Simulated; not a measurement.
Run report: GeSiH6OF2, molecular dynamics (part 1 of 4)

GeSiH6OF2, computed with RKS PBE-D4/def2-SVP.

It belongs to a series of runs on one base structure; here: dynamics from the highest image of the converged band. Figures and captions count atoms from 1; the log counts them from 0 in places.

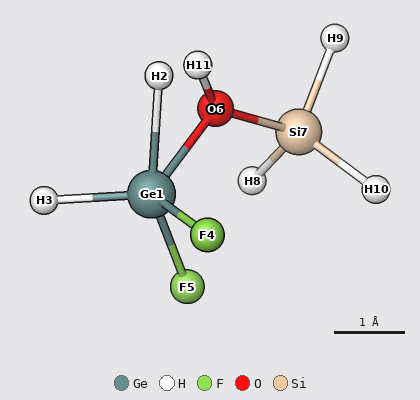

The starting structure (ball-and-stick view, seen at a tilt; atoms are numbered from 1 in the order of the input). Sticks mark near contacts. Bond lengths as drawn: F–Ge 1.75 to 1.78 Å, Ge–H 1.54 to 1.83 Å, Ge–O 1.96 Å, H–O 1.19 Å, H–Si 1.50 Å and O–Si 1.73 Å.

## Input
```yaml
crystal:
  periodic: [false, false, false]
  atoms:
    - { symbol: Ge, position_ang: [-0.139207, 0.115825, -0.070669] }
    - { symbol: H, position_ang: [-0.356941, 0.834755, 1.603461] }
    - { symbol: H, position_ang: [1.23501, -0.538305, 0.181849] }
    - { symbol: F, position_ang: [-0.150405, 1.74212, -0.718555] }
    - { symbol: F, position_ang: [-0.708827, -0.696386, -1.546471] }
    - { symbol: O, position_ang: [-1.717405, -0.601125, 0.834602] }
    - { symbol: Si, position_ang: [-3.173656, -1.243515, 0.161704] }
    - { symbol: H, position_ang: [-2.864578, -2.574282, -0.447262] }
    - { symbol: H, position_ang: [-4.110601, -1.391934, 1.323421] }
    - { symbol: H, position_ang: [-3.738454, -0.292155, -0.847208] }
    - { symbol: H, position_ang: [-1.250435, 0.212203, 1.563828] }
basis:
  gaussian: { orbitals: def2-SVP }
hamiltonian:
  xc: pbe
  dispersion: d4
md:
  timestep: 0.5
  n_steps: 200
  ensemble: nve
  temperature: 100.0
  initial_velocities: maxwell_boltzmann
  seed: 2561
```

Run as:
```bash
dft run input.yaml --threads 4 --pin off --max-ram 5120MiB --backend cpu --events-out ev --progress --plain --runs-dir out
```

## Output
```
Engine: dft, aarch64-unknown-linux-gnu
Functional definition: PBE
  parameter kappa = 0.804
  parameter beta = 0.06672455060314922
  exchange = pbe_x(kappa = kappa, mu = beta*pi^2/3)
  correlation = pbe_c(beta = beta)
1334 factors; their error is unknown
mean field evaluation 1: about -71932.2436 eV, gradient 6.8e1 eV
mean field evaluation 2: about -71896.4380 eV, gradient 1.6e2 eV
mean field evaluation 4: about -71939.3729 eV, gradient 1.4e1 eV
mean field evaluation 8: about -71939.6914 eV, gradient 1.9e-1 eV
mean field evaluation 16: about -71939.6009 eV, gradient 5.2e-4 eV
mean field -71939.60086831 eV, -2643.7315694975 hartree, gradient 1.8e-5 eV, S^2 0.000000; 0 other end points of the search recorded, 0 dependent functions left out
the calculation of the forces begins
reference -71939.60090752 eV, -2643.7315709386 hartree; 39, 39 occupied and 83, 83 virtual orbitals, 1334 factors
md step     0: t =     0.00 fs  T =   100.0 K  F+E_penalty+E_count = -71939.82963469 eV  E_kin = 0.116334 eV  conserved = -71939.71330069 eV  (28 SCF iters)
these checks for a lower state are left out or cut short: starts, cluster_reference, orbital_swaps, neighbouring_geometries, increment
1334 factors; their error is unknown
mean field -71939.59922464 eV, -2643.7315090938 hartree, gradient 6.7e-6 eV, S^2 0.000000; 0 other end points of the search recorded, 0 dependent functions left out
the calculation of the forces begins
reference -71939.59926388 eV, -2643.7315105359 hartree; 39, 39 occupied and 83, 83 virtual orbitals, 1334 factors
md step     1: t =     0.50 fs  T =    98.9 K  F+E_penalty+E_count = -71939.82836571 eV  E_kin = 0.115081 eV  conserved = -71939.71328502 eV  (32 SCF iters)
[... from here on the SCF iterations and repeated set-up lines of each step are left out, up to the last step ...]
md step     2: t =     1.00 fs  T =    95.9 K  F+E_penalty+E_count = -71939.82477832 eV  E_kin = 0.111532 eV  conserved = -71939.71324650 eV  (32 SCF iters)
md step     3: t =     1.50 fs  T =    91.4 K  F+E_penalty+E_count = -71939.81946941 eV  E_kin = 0.106278 eV  conserved = -71939.71319100 eV  (32 SCF iters)
md step     4: t =     2.00 fs  T =    86.1 K  F+E_penalty+E_count = -71939.81330145 eV  E_kin = 0.100174 eV  conserved = -71939.71312718 eV  (33 SCF iters)
md step     5: t =     2.50 fs  T =    81.0 K  F+E_penalty+E_count = -71939.80727724 eV  E_kin = 0.094214 eV  conserved = -71939.71306334 eV  (32 SCF iters)
md step     6: t =     3.00 fs  T =    76.8 K  F+E_penalty+E_count = -71939.80240314 eV  E_kin = 0.089395 eV  conserved = -71939.71300791 eV  (33 SCF iters)
md step     7: t =     3.50 fs  T =    74.4 K  F+E_penalty+E_count = -71939.79955441 eV  E_kin = 0.086587 eV  conserved = -71939.71296767 eV  (33 SCF iters)
md step     8: t =     4.00 fs  T =    74.3 K  F+E_penalty+E_count = -71939.79936616 eV  E_kin = 0.086418 eV  conserved = -71939.71294770 eV  (32 SCF iters)
md step     9: t =     4.50 fs  T =    76.7 K  F+E_penalty+E_count = -71939.80216151 eV  E_kin = 0.089212 eV  conserved = -71939.71294950 eV  (32 SCF iters)
md step    10: t =     5.00 fs  T =    81.6 K  F+E_penalty+E_count = -71939.80792950 eV  E_kin = 0.094957 eV  conserved = -71939.71297201 eV  (33 SCF iters)
md step    11: t =     5.50 fs  T =    88.8 K  F+E_penalty+E_count = -71939.81634809 eV  E_kin = 0.103337 eV  conserved = -71939.71301141 eV  (32 SCF iters)
md step    12: t =     6.00 fs  T =    97.8 K  F+E_penalty+E_count = -71939.82684785 eV  E_kin = 0.113786 eV  conserved = -71939.71306162 eV  (32 SCF iters)
md step    13: t =     6.50 fs  T =   108.0 K  F+E_penalty+E_count = -71939.83870973 eV  E_kin = 0.125595 eV  conserved = -71939.71311485 eV  (32 SCF iters)
md step    14: t =     7.00 fs  T =   118.7 K  F+E_penalty+E_count = -71939.85119606 eV  E_kin = 0.138037 eV  conserved = -71939.71315886 eV  (30 SCF iters)
md step    15: t =     7.50 fs  T =   129.4 K  F+E_penalty+E_count = -71939.86373040 eV  E_kin = 0.150552 eV  conserved = -71939.71317889 eV  (30 SCF iters)
md step    16: t =     8.00 fs  T =   140.1 K  F+E_penalty+E_count = -71939.87609992 eV  E_kin = 0.162936 eV  conserved = -71939.71316415 eV  (30 SCF iters)
md step    17: t =     8.50 fs  T =   150.8 K  F+E_penalty+E_count = -71939.88857445 eV  E_kin = 0.175448 eV  conserved = -71939.71312643 eV  (28 SCF iters)
md step    18: t =     9.00 fs  T =   162.2 K  F+E_penalty+E_count = -71939.90178097 eV  E_kin = 0.188692 eV  conserved = -71939.71308920 eV  (29 SCF iters)
md step    19: t =     9.50 fs  T =   174.8 K  F+E_penalty+E_count = -71939.91644481 eV  E_kin = 0.203385 eV  conserved = -71939.71306025 eV  (30 SCF iters)
md step    20: t =    10.00 fs  T =   189.3 K  F+E_penalty+E_count = -71939.93328253 eV  E_kin = 0.220253 eV  conserved = -71939.71302917 eV  (29 SCF iters)
md step    21: t =    10.50 fs  T =   206.4 K  F+E_penalty+E_count = -71939.95308912 eV  E_kin = 0.240103 eV  conserved = -71939.71298637 eV  (29 SCF iters)
md step    22: t =    11.00 fs  T =   226.8 K  F+E_penalty+E_count = -71939.97682396 eV  E_kin = 0.263890 eV  conserved = -71939.71293396 eV  (30 SCF iters)
md step    23: t =    11.50 fs  T =   251.6 K  F+E_penalty+E_count = -71940.00554332 eV  E_kin = 0.292655 eV  conserved = -71939.71288786 eV  (30 SCF iters)
md step    24: t =    12.00 fs  T =   281.3 K  F+E_penalty+E_count = -71940.04013010 eV  E_kin = 0.327255 eV  conserved = -71939.71287483 eV  (30 SCF iters)
md step    25: t =    12.50 fs  T =   316.3 K  F+E_penalty+E_count = -71940.08086819 eV  E_kin = 0.367945 eV  conserved = -71939.71292288 eV  (31 SCF iters)
md step    26: t =    13.00 fs  T =   355.9 K  F+E_penalty+E_count = -71940.12703979 eV  E_kin = 0.414003 eV  conserved = -71939.71303694 eV  (31 SCF iters, 3 dispersion substeps)
md step    27: t =    13.50 fs  T =   398.5 K  F+E_penalty+E_count = -71940.17683155 eV  E_kin = 0.463637 eV  conserved = -71939.71319428 eV  (30 SCF iters, 3 dispersion substeps)
md step    28: t =    14.00 fs  T =   442.2 K  F+E_penalty+E_count = -71940.22772188 eV  E_kin = 0.514375 eV  conserved = -71939.71334717 eV  (30 SCF iters, 3 dispersion substeps)
md step    29: t =    14.50 fs  T =   484.6 K  F+E_penalty+E_count = -71940.27722625 eV  E_kin = 0.563776 eV  conserved = -71939.71345004 eV  (30 SCF iters, 3 dispersion substeps)
md step    30: t =    15.00 fs  T =   524.5 K  F+E_penalty+E_count = -71940.32362382 eV  E_kin = 0.610144 eV  conserved = -71939.71347991 eV  (30 SCF iters, 3 dispersion substeps)
md step    31: t =    15.50 fs  T =   561.2 K  F+E_penalty+E_count = -71940.36632489 eV  E_kin = 0.652880 eV  conserved = -71939.71344441 eV  (30 SCF iters, 3 dispersion substeps)
md step    32: t =    16.00 fs  T =   595.2 K  F+E_penalty+E_count = -71940.40577120 eV  E_kin = 0.692400 eV  conserved = -71939.71337087 eV  (30 SCF iters, 3 dispersion substeps)
md step    33: t =    16.50 fs  T =   627.3 K  F+E_penalty+E_count = -71940.44301899 eV  E_kin = 0.729726 eV  conserved = -71939.71329257 eV  (30 SCF iters, 3 dispersion substeps)
md step    34: t =    17.00 fs  T =   658.4 K  F+E_penalty+E_count = -71940.47922715 eV  E_kin = 0.765986 eV  conserved = -71939.71324131 eV  (30 SCF iters, 3 dispersion substeps)
md step    35: t =    17.50 fs  T =   689.4 K  F+E_penalty+E_count = -71940.51519184 eV  E_kin = 0.801955 eV  conserved = -71939.71323714 eV  (30 SCF iters, 3 dispersion substeps)
md step    36: t =    18.00 fs  T =   720.1 K  F+E_penalty+E_count = -71940.55103138 eV  E_kin = 0.837751 eV  conserved = -71939.71328037 eV  (28 SCF iters, 3 dispersion substeps)
md step    37: t =    18.50 fs  T =   750.3 K  F+E_penalty+E_count = -71940.58615292 eV  E_kin = 0.872807 eV  conserved = -71939.71334637 eV  (30 SCF iters, 3 dispersion substeps)
md step    38: t =    19.00 fs  T =   779.0 K  F+E_penalty+E_count = -71940.61962864 eV  E_kin = 0.906240 eV  conserved = -71939.71338851 eV  (30 SCF iters, 3 dispersion substeps)
md step    39: t =    19.50 fs  T =   805.9 K  F+E_penalty+E_count = -71940.65090752 eV  E_kin = 0.937543 eV  conserved = -71939.71336496 eV  (30 SCF iters, 3 dispersion substeps)
md step    40: t =    20.00 fs  T =   831.4 K  F+E_penalty+E_count = -71940.68043249 eV  E_kin = 0.967155 eV  conserved = -71939.71327783 eV  (30 SCF iters, 3 dispersion substeps)
md step    41: t =    20.50 fs  T =   856.5 K  F+E_penalty+E_count = -71940.70957803 eV  E_kin = 0.996390 eV  conserved = -71939.71318797 eV  (30 SCF iters, 3 dispersion substeps)
md step    42: t =    21.00 fs  T =   882.4 K  F+E_penalty+E_count = -71940.73969393 eV  E_kin = 1.026511 eV  conserved = -71939.71318267 eV  (30 SCF iters, 3 dispersion substeps)
md step    43: t =    21.50 fs  T =   909.0 K  F+E_penalty+E_count = -71940.77081908 eV  E_kin = 1.057523 eV  conserved = -71939.71329643 eV  (30 SCF iters, 3 dispersion substeps)
md step    44: t =    22.00 fs  T =   935.0 K  F+E_penalty+E_count = -71940.80117918 eV  E_kin = 1.087703 eV  conserved = -71939.71347583 eV  (30 SCF iters, 3 dispersion substeps)
md step    45: t =    22.50 fs  T =   957.9 K  F+E_penalty+E_count = -71940.82800930 eV  E_kin = 1.114393 eV  conserved = -71939.71361674 eV  (30 SCF iters, 3 dispersion substeps)
md step    46: t =    23.00 fs  T =   976.0 K  F+E_penalty+E_count = -71940.84910670 eV  E_kin = 1.135459 eV  conserved = -71939.71364775 eV  (30 SCF iters, 3 dispersion substeps)
md step    47: t =    23.50 fs  T =   988.9 K  F+E_penalty+E_count = -71940.86394317 eV  E_kin = 1.150378 eV  conserved = -71939.71356524 eV  (30 SCF iters, 3 dispersion substeps)
md step    48: t =    24.00 fs  T =   997.4 K  F+E_penalty+E_count = -71940.87373954 eV  E_kin = 1.160317 eV  conserved = -71939.71342222 eV  (30 SCF iters, 3 dispersion substeps)
md step    49: t =    24.50 fs  T =  1003.5 K  F+E_penalty+E_count = -71940.88069395 eV  E_kin = 1.167412 eV  conserved = -71939.71328228 eV  (30 SCF iters, 3 dispersion substeps)
md step    50: t =    25.00 fs  T =  1009.0 K  F+E_penalty+E_count = -71940.88698113 eV  E_kin = 1.173786 eV  conserved = -71939.71319531 eV  (30 SCF iters, 3 dispersion substeps)
md step    51: t =    25.50 fs  T =  1015.0 K  F+E_penalty+E_count = -71940.89397322 eV  E_kin = 1.180788 eV  conserved = -71939.71318473 eV  (30 SCF iters, 3 dispersion substeps)
md step    52: t =    26.00 fs  T =  1021.8 K  F+E_penalty+E_count = -71940.90188300 eV  E_kin = 1.188643 eV  conserved = -71939.71324031 eV  (31 SCF iters, 3 dispersion substeps)
md step    53: t =    26.50 fs  T =  1028.6 K  F+E_penalty+E_count = -71940.90990904 eV  E_kin = 1.196589 eV  conserved = -71939.71332035 eV  (31 SCF iters, 3 dispersion substeps)
md step    54: t =    27.00 fs  T =  1034.5 K  F+E_penalty+E_count = -71940.91688332 eV  E_kin = 1.203519 eV  conserved = -71939.71336480 eV  (30 SCF iters, 3 dispersion substeps)
md step    55: t =    27.50 fs  T =  1039.1 K  F+E_penalty+E_count = -71940.92220054 eV  E_kin = 1.208872 eV  conserved = -71939.71332894 eV  (28 SCF iters, 3 dispersion substeps)
md step    56: t =    28.00 fs  T =  1042.9 K  F+E_penalty+E_count = -71940.92646940 eV  E_kin = 1.213242 eV  conserved = -71939.71322736 eV  (30 SCF iters, 3 dispersion substeps)
md step    57: t =    28.50 fs  T =  1047.1 K  F+E_penalty+E_count = -71940.93125257 eV  E_kin = 1.218110 eV  conserved = -71939.71314249 eV  (30 SCF iters, 3 dispersion substeps)
md step    58: t =    29.00 fs  T =  1052.7 K  F+E_penalty+E_count = -71940.93782149 eV  E_kin = 1.224658 eV  conserved = -71939.71316394 eV  (30 SCF iters, 3 dispersion substeps)
md step    59: t =    29.50 fs  T =  1059.5 K  F+E_penalty+E_count = -71940.94582049 eV  E_kin = 1.232514 eV  conserved = -71939.71330669 eV  (30 SCF iters, 3 dispersion substeps)
md step    60: t =    30.00 fs  T =  1065.5 K  F+E_penalty+E_count = -71940.95306273 eV  E_kin = 1.239575 eV  conserved = -71939.71348801 eV  (30 SCF iters, 3 dispersion substeps)
md step    61: t =    30.50 fs  T =  1068.6 K  F+E_penalty+E_count = -71940.95677207 eV  E_kin = 1.243178 eV  conserved = -71939.71359437 eV  (30 SCF iters, 3 dispersion substeps)
md step    62: t =    31.00 fs  T =  1067.4 K  F+E_penalty+E_count = -71940.95528403 eV  E_kin = 1.241715 eV  conserved = -71939.71356864 eV  (30 SCF iters, 3 dispersion substeps)
md step    63: t =    31.50 fs  T =  1062.0 K  F+E_penalty+E_count = -71940.94895003 eV  E_kin = 1.235517 eV  conserved = -71939.71343308 eV  (30 SCF iters, 3 dispersion substeps)
md step    64: t =    32.00 fs  T =  1054.4 K  F+E_penalty+E_count = -71940.93984143 eV  E_kin = 1.226586 eV  conserved = -71939.71325510 eV  (30 SCF iters, 3 dispersion substeps)
md step    65: t =    32.50 fs  T =  1046.6 K  F+E_penalty+E_count = -71940.93071019 eV  E_kin = 1.217604 eV  conserved = -71939.71310652 eV  (31 SCF iters, 3 dispersion substeps)
md step    66: t =    33.00 fs  T =  1040.8 K  F+E_penalty+E_count = -71940.92387702 eV  E_kin = 1.210843 eV  conserved = -71939.71303370 eV  (31 SCF iters, 3 dispersion substeps)
md step    67: t =    33.50 fs  T =  1037.9 K  F+E_penalty+E_count = -71940.92050211 eV  E_kin = 1.207454 eV  conserved = -71939.71304795 eV  (30 SCF iters, 3 dispersion substeps)
md step    68: t =    34.00 fs  T =  1037.8 K  F+E_penalty+E_count = -71940.92040271 eV  E_kin = 1.207280 eV  conserved = -71939.71312319 eV  (30 SCF iters, 3 dispersion substeps)
md step    69: t =    34.50 fs  T =  1039.5 K  F+E_penalty+E_count = -71940.92245353 eV  E_kin = 1.209250 eV  conserved = -71939.71320374 eV  (30 SCF iters, 3 dispersion substeps)
md step    70: t =    35.00 fs  T =  1042.0 K  F+E_penalty+E_count = -71940.92546002 eV  E_kin = 1.212233 eV  conserved = -71939.71322672 eV  (31 SCF iters, 3 dispersion substeps)
md step    71: t =    35.50 fs  T =  1045.2 K  F+E_penalty+E_count = -71940.92911704 eV  E_kin = 1.215952 eV  conserved = -71939.71316544 eV  (31 SCF iters, 3 dispersion substeps)
md step    72: t =    36.00 fs  T =  1049.8 K  F+E_penalty+E_count = -71940.93438962 eV  E_kin = 1.221328 eV  conserved = -71939.71306206 eV  (30 SCF iters, 3 dispersion substeps)
md step    73: t =    36.50 fs  T =  1057.1 K  F+E_penalty+E_count = -71940.94282840 eV  E_kin = 1.229812 eV  conserved = -71939.71301632 eV  (32 SCF iters, 3 dispersion substeps)
md step    74: t =    37.00 fs  T =  1067.6 K  F+E_penalty+E_count = -71940.95509191 eV  E_kin = 1.241993 eV  conserved = -71939.71309937 eV  (28 SCF iters, 3 dispersion substeps)
md step    75: t =    37.50 fs  T =  1080.2 K  F+E_penalty+E_count = -71940.96988050 eV  E_kin = 1.256593 eV  conserved = -71939.71328769 eV  (32 SCF iters, 3 dispersion substeps)
md step    76: t =    38.00 fs  T =  1092.4 K  F+E_penalty+E_count = -71940.98430532 eV  E_kin = 1.270830 eV  conserved = -71939.71347498 eV  (31 SCF iters, 3 dispersion substeps)
md step    77: t =    38.50 fs  T =  1101.9 K  F+E_penalty+E_count = -71940.99547791 eV  E_kin = 1.281919 eV  conserved = -71939.71355893 eV  (30 SCF iters, 3 dispersion substeps)
md step    78: t =    39.00 fs  T =  1107.6 K  F+E_penalty+E_count = -71941.00205405 eV  E_kin = 1.288542 eV  conserved = -71939.71351255 eV  (31 SCF iters, 3 dispersion substeps)
md step    79: t =    39.50 fs  T =  1110.0 K  F+E_penalty+E_count = -71941.00470041 eV  E_kin = 1.291320 eV  conserved = -71939.71338005 eV  (30 SCF iters, 3 dispersion substeps)
md step    80: t =    40.00 fs  T =  1110.8 K  F+E_penalty+E_count = -71941.00545756 eV  E_kin = 1.292225 eV  conserved = -71939.71323292 eV  (31 SCF iters, 3 dispersion substeps)
md step    81: t =    40.50 fs  T =  1111.9 K  F+E_penalty+E_count = -71941.00661600 eV  E_kin = 1.293480 eV  conserved = -71939.71313556 eV  (31 SCF iters, 3 dispersion substeps)
md step    82: t =    41.00 fs  T =  1114.5 K  F+E_penalty+E_count = -71941.00970950 eV  E_kin = 1.296588 eV  conserved = -71939.71312152 eV  (31 SCF iters, 3 dispersion substeps)
md step    83: t =    41.50 fs  T =  1119.0 K  F+E_penalty+E_count = -71941.01497900 eV  E_kin = 1.301791 eV  conserved = -71939.71318772 eV  (30 SCF iters, 3 dispersion substeps)
md step    84: t =    42.00 fs  T =  1124.5 K  F+E_penalty+E_count = -71941.02142280 eV  E_kin = 1.308129 eV  conserved = -71939.71329380 eV  (31 SCF iters, 3 dispersion substeps)
md step    85: t =    42.50 fs  T =  1129.6 K  F+E_penalty+E_count = -71941.02743228 eV  E_kin = 1.314057 eV  conserved = -71939.71337563 eV  (30 SCF iters, 3 dispersion substeps)
md step    86: t =    43.00 fs  T =  1133.3 K  F+E_penalty+E_count = -71941.03179563 eV  E_kin = 1.318419 eV  conserved = -71939.71337657 eV  (30 SCF iters, 3 dispersion substeps)
md step    87: t =    43.50 fs  T =  1135.7 K  F+E_penalty+E_count = -71941.03454310 eV  E_kin = 1.321249 eV  conserved = -71939.71329380 eV  (30 SCF iters, 3 dispersion substeps)
md step    88: t =    44.00 fs  T =  1137.9 K  F+E_penalty+E_count = -71941.03695098 eV  E_kin = 1.323754 eV  conserved = -71939.71319668 eV  (30 SCF iters, 3 dispersion substeps)
md step    89: t =    44.50 fs  T =  1140.9 K  F+E_penalty+E_count = -71941.04046324 eV  E_kin = 1.327279 eV  conserved = -71939.71318396 eV  (30 SCF iters, 3 dispersion substeps)
md step    90: t =    45.00 fs  T =  1144.9 K  F+E_penalty+E_count = -71941.04523221 eV  E_kin = 1.331940 eV  conserved = -71939.71329182 eV  (30 SCF iters, 3 dispersion substeps)
md step    91: t =    45.50 fs  T =  1148.5 K  F+E_penalty+E_count = -71941.04958467 eV  E_kin = 1.336128 eV  conserved = -71939.71345639 eV  (30 SCF iters, 3 dispersion substeps)
md step    92: t =    46.00 fs  T =  1149.6 K  F+E_penalty+E_count = -71941.05099116 eV  E_kin = 1.337427 eV  conserved = -71939.71356437 eV  (30 SCF iters, 3 dispersion substeps)
md step    93: t =    46.50 fs  T =  1146.9 K  F+E_penalty+E_count = -71941.04776079 eV  E_kin = 1.334215 eV  conserved = -71939.71354579 eV  (28 SCF iters, 3 dispersion substeps)
md step    94: t =    47.00 fs  T =  1140.4 K  F+E_penalty+E_count = -71941.04012815 eV  E_kin = 1.326717 eV  conserved = -71939.71341102 eV  (30 SCF iters, 3 dispersion substeps)
md step    95: t =    47.50 fs  T =  1132.0 K  F+E_penalty+E_count = -71941.03013030 eV  E_kin = 1.316903 eV  conserved = -71939.71322685 eV  (30 SCF iters, 3 dispersion substeps)
md step    96: t =    48.00 fs  T =  1123.9 K  F+E_penalty+E_count = -71941.02060368 eV  E_kin = 1.307534 eV  conserved = -71939.71306920 eV  (30 SCF iters, 3 dispersion substeps)
md step    97: t =    48.50 fs  T =  1118.3 K  F+E_penalty+E_count = -71941.01399837 eV  E_kin = 1.301007 eV  conserved = -71939.71299138 eV  (30 SCF iters, 3 dispersion substeps)
md step    98: t =    49.00 fs  T =  1116.2 K  F+E_penalty+E_count = -71941.01153161 eV  E_kin = 1.298522 eV  conserved = -71939.71300963 eV  (31 SCF iters, 3 dispersion substeps)
md step    99: t =    49.50 fs  T =  1117.3 K  F+E_penalty+E_count = -71941.01292517 eV  E_kin = 1.299824 eV  conserved = -71939.71310130 eV  (30 SCF iters, 3 dispersion substeps)
md step   100: t =    50.00 fs  T =  1120.5 K  F+E_penalty+E_count = -71941.01677469 eV  E_kin = 1.303565 eV  conserved = -71939.71320935 eV  (30 SCF iters, 3 dispersion substeps)
md step   101: t =    50.50 fs  T =  1124.5 K  F+E_penalty+E_count = -71941.02144513 eV  E_kin = 1.308179 eV  conserved = -71939.71326590 eV  (30 SCF iters, 3 dispersion substeps)
md step   102: t =    51.00 fs  T =  1128.5 K  F+E_penalty+E_count = -71941.02611168 eV  E_kin = 1.312878 eV  conserved = -71939.71323345 eV  (30 SCF iters, 3 dispersion substeps)
```

The PBE-D4/def2-SVP dynamics run behind this (11 atoms in its input) took 4 min (wall time) on 4 threads of Arm Neoverse V2, with a peak memory of 0.19 GiB. The host was shared, so the time is rough. The program was a development build.
